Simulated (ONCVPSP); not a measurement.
**An ONCV potential for chlorine, from input to tests**

Task: generate the file, and judge it by its errors in other configurations, its logarithmic derivatives, its ghosts and its cutoff.

The numbers are computed with ONCVPSP 4.0.1.1 (patched build) (PBE, scalar-relativistic, spin-unpolarised reference atom).

## 1. Starting point

Typed settings, in words:

```json
{
 "element": "chlorine (Cl, Z = 17)",
 "type": "optimised norm-conserving Vanderbilt (ONCV)",
 "frozen core": "[Ne]",
 "valence charge": "7",
 "reference configuration": "3s2 3p5",
 "partial waves": "3s: rc 1.15 bohr, ncon 4, nbas 7, qcut 6.3 1/bohr, 2 projectors, debl 3.4 Ha; 3p: rc 1.35 bohr, ncon 4, nbas 9, qcut 7.1 1/bohr, 1 projector; d scattering state at 0.07 Ha: rc 1.35 bohr, ncon 4, nbas 9, qcut 8 1/bohr, 2 projectors, debl 0.8 Ha",
 "local potential": "polynomial inside 0.70 bohr (lpopt 5, dvloc0 0 Ha)",
 "core correction": "polynomial model core, fcfact 0.75"
}
```

The nodes and maxima of the atom's own shells, from an earlier all-electron run, set the scale for the radii.

All-electron outer shells of the reference configuration (PBE, scalar-relativistic, ld1.x):

```csv
shell,level (eV),outermost node (bohr),outermost maximum (bohr)
2s,-252.70,0.12,0.36
2p,-191.63,–,0.30
3s,-20.69,0.55,1.29
3p,-8.59,0.53,1.43
```

## 2. The generation run

The input, Cl.dat:

```
# ATOM AND REFERENCE CONFIGURATION
# atsym  z   nc   nv     iexc    psfile
  Cl 17.00    3    2        4      upf
#
#   n    l    f
    1    0    2.00
    2    0    2.00
    2    1    6.00
    3    0    2.00
    3    1    5.00
#
# PSEUDOPOTENTIAL AND OPTIMIZATION
# lmax
    2
#
#   l,   rc,      ep,       ncon, nbas, qcut
    0    1.15    0.00    4    7    6.30
    1    1.35    0.00    4    9    7.10
    2    1.35    0.07    4    9    8.00
#
# LOCAL POTENTIAL
# lloc, lpopt,  rc(5),   dvloc0
    4    5    0.70    0.00
#
# VANDERBILT-KLEINMAN-BYLANDER PROJECTORs
# l, nproj, debl
    0    2    3.40
    1    1    3.50
    2    2    0.80
#
# MODEL CORE CHARGE
# icmod, fcfact, rcfact
    1    0.75    0.00
#
# LOG DERIVATIVE ANALYSIS
# epsh1, epsh2, depsh
   -2.00    5.00    0.02
#
# OUTPUT GRID
# rlmax, drl
    6.00    0.01
#
# TEST CONFIGURATIONS
# ncnf
    4
# nvcnf
#   n    l    f
    2
    3    0    2.00
    3    1    4.00
#
    2
    3    0    2.00
    3    1    3.00
#
    2
    3    0    2.00
    3    1    2.00
#
    2
    3    0    2.00
    3    1    1.00
#
```

Command:

```bash
oncvpsp.x < Cl.dat > Cl.out
```

Output in Cl.out (without the consistency checks and plot data):

```text
ONCVPSP  (Optimized Norm-Conservinng Vanderbilt PSeudopotential)
scalar-relativistic version 4.0.1.1, modified

#   n    l    f        energy (Ha)
    1    0    2.00    -1.0110868E+02
    2    0    2.00    -9.2864454E+00
    2    1    6.00    -7.0422518E+00
    3    0    2.00    -7.6041725E-01
    3    1    5.00    -3.1586689E-01

Reference configufation results
  iterations    23
  all-electron total energy (Ha)   -4.61433302D+02

Begin loop to  construct optimized pseudo wave functions
and semi-local pseudopoentials for all angular momenta

   Wellstate for l =  0  n =  5
     eigenvalue =   2.6396
     asymptotic potential =   3.1396
     half-point radius =  3.0760

Calculating optimized projector #   1

 for l=   0

    Fraction of norm inside rc  0.265206
    Optimizing pswf for qcut=   6.29 a_B^-1,  ecut=  19.76 Ha
    Residual kinetic energy error=  3.13D-04 Ha

    Energy error per electron        Cutoff
         Ha          eV             Ha
         0.01000     0.27211       11.40
         0.00100     0.02721       15.96
         0.00010     0.00272       76.47
         0.00001     0.00027       99.04

Calculating optimized projector #   2

 for l=   0

    Fraction of norm inside rc  0.072506
    Optimizing pswf for qcut=   6.29 a_B^-1,  ecut=  19.76 Ha
    Residual kinetic energy error=  6.56D-03 Ha

    Energy error per electron        Cutoff
         Ha          eV             Ha
         0.01000     0.27211       13.35
         0.00100     0.02721      102.81
         0.00010     0.00272      130.27
         0.00001     0.00027      165.03

Calculating optimized projector #   1

 for l=   1

    Fraction of norm inside rc  0.294678
    Optimizing pswf for qcut=   7.11 a_B^-1,  ecut=  25.28 Ha
    Residual kinetic energy error=  8.05D-06 Ha

    Energy error per electron        Cutoff
         Ha          eV             Ha
         0.01000     0.27211        5.30
         0.00100     0.02721       13.64
         0.00010     0.00272       20.28
         0.00001     0.00027       25.27

   Wellstate for l =  2  n =  3
     eigenvalue =   0.0700
     asymptotic potential =   0.5700
     half-point radius = 25.3962

   Wellstate for l =  2  n =  4
     eigenvalue =   0.8700
     asymptotic potential =   1.3700
     half-point radius =  4.6541

Calculating optimized projector #   1

 for l=   2

    Fraction of norm inside rc  0.003226
    Optimizing pswf for qcut=   8.01 a_B^-1,  ecut=  32.06 Ha
    Residual kinetic energy error=  2.09D-06 Ha

    Energy error per electron        Cutoff
         Ha          eV             Ha
         0.01000     0.27211        1.94
         0.00100     0.02721       10.44
         0.00010     0.00272       19.92
         0.00001     0.00027       27.34

Calculating optimized projector #   2

 for l=   2

    Fraction of norm inside rc  0.154964
    Optimizing pswf for qcut=   8.01 a_B^-1,  ecut=  32.06 Ha
    Residual kinetic energy error=  2.17D-04 Ha

    Energy error per electron        Cutoff
         Ha          eV             Ha
         0.01000     0.27211       19.91
         0.00100     0.02721       27.81
         0.00010     0.00272       34.91
         0.00001     0.00027       81.42

Construct Vanderbilt / Kleinmman-Bylander projectors

B matrix Hermiticity error, ll=   0
   1   2   -2.2141E-04

  Orthonormal projector coefficients  2.0058E+01  4.3000E+00

B matrix Hermiticity error, ll=   2
   1   2    3.0353E-06

  Orthonormal projector coefficients -7.1440E+00 -4.6340E+00

Model core correction analysis
  based on d2Exc/dn_idn_j

d2excae - all-electron derivatives

   -1.960634D-02   -1.283051D-02
   -1.348204D-02   -8.948114D-03

d2excps - pseudofunction derivatives with no core correction

   -2.151280D-02   -1.434986D-02
   -1.498437D-02   -9.997197D-03

rms 2nd derivative error    1.524842E-03

Polynomial model core charge

d2excps - pseudofunction derivatives with core correction

   -1.993148D-02   -1.324393D-02
   -1.389542D-02   -9.244512D-03

rms 2nd derivative error    3.658410E-04

Pseudoatom total energy  -14.989011

Diagnostic tests using Vanderbilt-Kleinman-Bylander pseudopotentials
  1 or more projectors used as specified by nproj input data

   l    rcore       rmatch      e in        delta e   norm test  slope test

   0   1.1527921   1.1877934  -0.7604173  -0.0000051   1.0000393   1.0000019
   0   1.1527921   1.1877934   2.6395827   0.0000201   1.0005998   1.0005998

   1   1.3548664   1.3960031  -0.3158669  -0.0000002   1.0000032   0.9999096

   2   1.3548664   1.3960031   0.0700000   0.0000120   1.0000669   1.0000669
   2   1.3548664   1.3960031   0.8700000   0.0000139   1.0001033   1.0001033

 Testing for bound ghosts
   n   l    E NL Schr. Eq   E Basis Diag.   E Cutoff

   1   0       -0.760422       -0.737563    140.00

   2   1       -0.315867       -0.292319    163.86

 Testing for highly-localized positive-energy ghosts
       l    <radius>/rc     E Basis Diag.   E Cutoff

       0        0.398566        3.478762    140.00  WARNING - GHOST(+)

Test configuration 0

   n   l     f        eae           eps        diff
   1   0  2.0000 -101.10868280
   2   0  2.0000   -9.28644538
   2   1  6.0000   -7.04225176
   3   0  2.0000   -0.76041725   -0.76042236   -5.11D-06
   3   1  5.0000   -0.31586689   -0.31586710   -2.09D-07

    Total energies and differences
      AE_ref= -4.61433302D+02  AE_tst= -4.61433302D+02  dif=  0.00D+00
      PS_ref= -1.49890113D+01  PS_tst= -1.49890113D+01  dif= -1.07D-14
      PSP excitation error=  1.07D-14

Test configuration 1

   n   l     f        eae           eps        diff
   1   0  2.0000 -101.58997250
   2   0  2.0000   -9.75782389
   2   1  6.0000   -7.51474620
   3   0  2.0000   -1.17943899   -1.17885091    5.88D-04
   3   1  4.0000   -0.71388463   -0.71341877    4.66D-04

    Total energies and differences
      AE_ref= -4.61433302D+02  AE_tst= -4.60923400D+02  dif=  5.10D-01
      PS_ref= -1.49890113D+01  PS_tst= -1.44792551D+01  dif=  5.10D-01
      PSP excitation error=  1.47D-04

Test configuration 2

   n   l     f        eae           eps        diff
   1   0  2.0000 -102.16287788
   2   0  2.0000  -10.31132582
   2   1  6.0000   -8.07035097
   3   0  2.0000   -1.65066312   -1.64883410    1.83D-03
   3   1  3.0000   -1.16439521   -1.16289147    1.50D-03

    Total energies and differences
      AE_ref= -4.61433302D+02  AE_tst= -4.59988241D+02  dif=  1.45D+00
      PS_ref= -1.49890113D+01  PS_tst= -1.35449585D+01  dif=  1.44D+00
      PSP excitation error=  1.01D-03

Test configuration 3

   n   l     f        eae           eps        diff
   1   0  2.0000 -102.81896836
   2   0  2.0000  -10.93703232
   2   1  6.0000   -8.69929363
   3   0  2.0000   -2.16371979   -2.15994270    3.78D-03
   3   1  2.0000   -1.65791535   -1.65481633    3.10D-03

    Total energies and differences
      AE_ref= -4.61433302D+02  AE_tst= -4.58580469D+02  dif=  2.85D+00
      PS_ref= -1.49890113D+01  PS_tst= -1.21393511D+01  dif=  2.85D+00
      PSP excitation error=  3.17D-03

Test configuration 4

   n   l     f        eae           eps        diff
   1   0  2.0000 -103.55345251
   2   0  2.0000  -11.62888412
   2   1  6.0000   -9.39564964
   3   0  2.0000   -2.71129017   -2.70510088    6.19D-03
   3   1  1.0000   -2.18760453   -2.18277567    4.83D-03

    Total energies and differences
      AE_ref= -4.61433302D+02  AE_tst= -4.56660580D+02  dif=  4.77D+00
      PS_ref= -1.49890113D+01  PS_tst= -1.02233217D+01  dif=  4.77D+00
      PSP excitation error=  7.03D-03
```

Run time: 4.7 s. Hardware: 1 thread of Neoverse-N1, shared host.

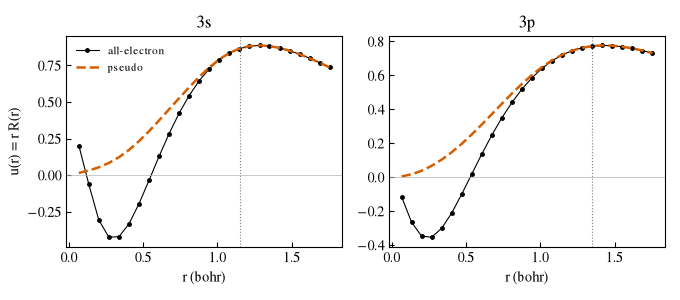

All-electron and pseudo partial waves (3s, 3p), with the matching radii dotted. The curves join 26 sampled radii.

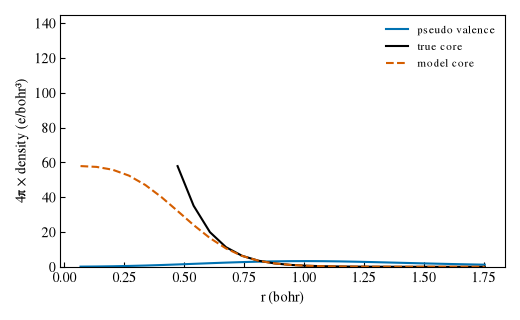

Valence density, true core and model core. The true core is left out near the nucleus, where the program caps it.

## 3. Transferability, from the output's test configurations

Energies count from the reference configuration 3s2 3p5; the error is all-electron less pseudo.

```tsv
valence configuration	charge	ΔE all-electron (eV)	error AE − PS (meV)
3s2 3p4	+1	13.875	+4.0
3s2 3p3	+2	39.322	+27
3s2 3p2	+3	77.629	+86
3s2 3p1	+4	129.872	+191
```

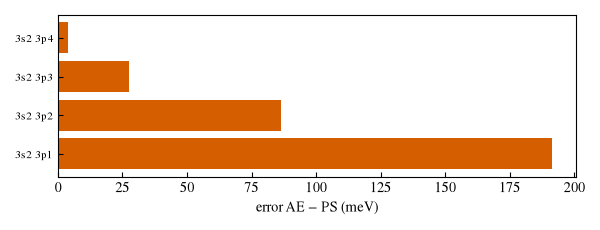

Error of the potential in each test configuration.

## 4. Does it scatter like the atom?

Taken from the files of the generation run. The phase is arctan(r·R′/R) of the radial function R, unwrapped, with energies in Ha. A pole is an energy at which the radial function vanishes at the test radius. The pseudo phase is shifted by a multiple of π to meet the all-electron one at the reference energy. Levels narrower than the energy grid can be missing from the poles. The last column is the largest difference on the grid between −0.5 and +0.5 Ha.

```tsv
channel	radius (bohr)	reference (Ha)	poles AE	poles PS	window around the reference with phases within 0.05 rad (Ha)	largest difference near zero (rad)
s	1.17	-0.76	none	3.48	below 3.5	0.001
p	1.37	-0.32	3.22	2.61	below 2.5	0.005
d	1.37	0.07	3.25	3.24	the whole range	0.000
```

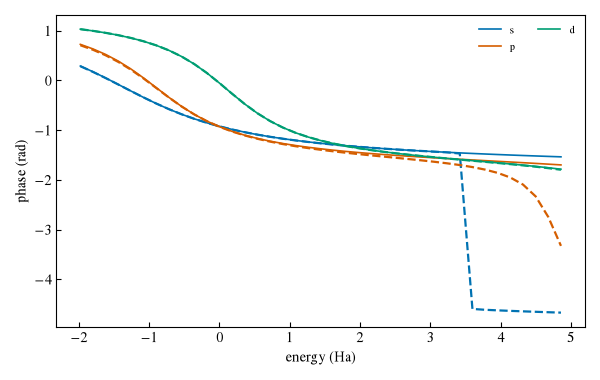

All-electron (solid) and pseudo (dashed) phases against energy.

## 5. Plane-wave cutoff and ghosts

From the same output: the cutoffs (Ha) at which the residual kinetic energy of the hardest occupied pseudo-wave falls to 1 and 0.1 mHa per electron are 16 Ha and 76 Ha.

The program's own ghost test: no bound ghost flagged; GHOST(+) flagged for s at 94.7 eV.

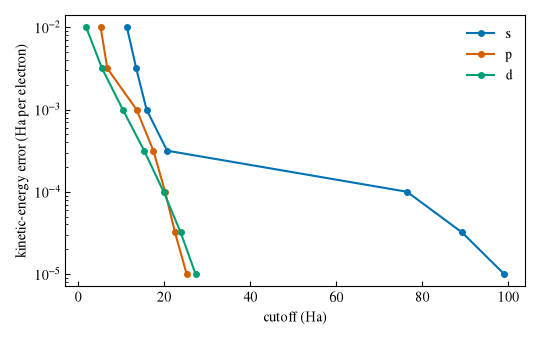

Convergence profile of the first projector's wave in each channel.

## 6. What came out

| quantity | value |
| --- | --- |
| cutoffs for 1 and 0.1 mHa per electron, occupied waves | 16 Ha and 76 Ha |
| bound ghosts | none found |
| GHOST(+) flags | s at 95 eV |
| largest test error (AE − PS) | +191 meV, for 3s2 3p1 |
| largest phase difference near zero energy, channels read | 0.005 rad |
| rms error of d²Exc/dn², without and with the model core | 1.52 and 0.37 mHa |

**Reading.** The worst unpolarised test, 3s2 3p1, is off by 191 meV on 129.9 eV; by total energies transferability rates as fair for so large an energy. That test lies far up in energy; among those under 40 eV, nearer to bonding, the largest error is 27 meV. By its cutoff, 16 Ha for the looser tolerance, it is soft on the atom at that tolerance. The tighter tolerance needs 76 Ha, and converged work needs a cutoff nearer that. At the looser tolerance the 3s wave is the slowest; 3p needs 14 Ha. It is free of bound ghosts as far as tested. Near zero energy the phases of the channels with partial waves agree within 0.005 rad. The program also flags highly localised states, GHOST(+) (s). All of this concerns the isolated atom, not yet a solid.
